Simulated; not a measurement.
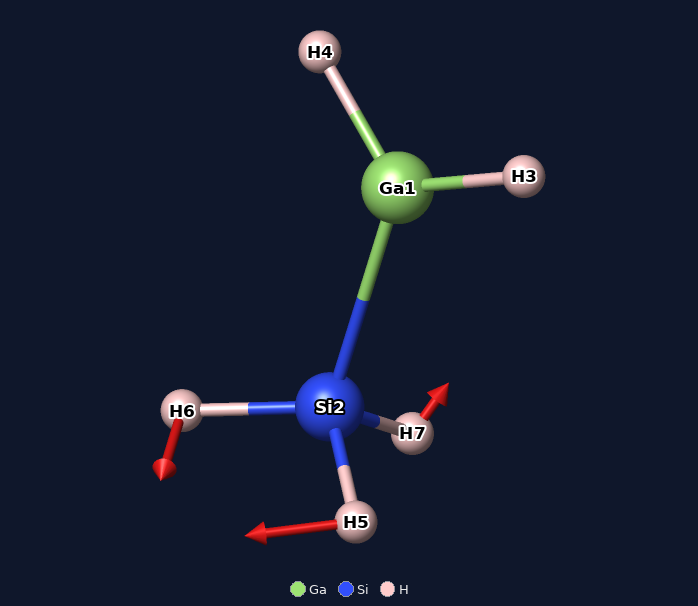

The arrows show one normal mode. Harmonic vibrations computed with RKS PBE0-D4/def2-TZVP at a stationary point of the same level.

Q: What kind of motion is it?

A: Mostly H–Si–H bending.

Q: At what wavenumber does it lie?

A: 942 cm⁻¹; it is mode 10 of 15 counted from the lowest.

Run time: a run of the PBE0-D4/def2-TZVP vibrational analysis behind this (7 atoms in its input) took 25 s of wall time on 4 threads of Arm Neoverse V2. The host was shared, and the program was a development build.
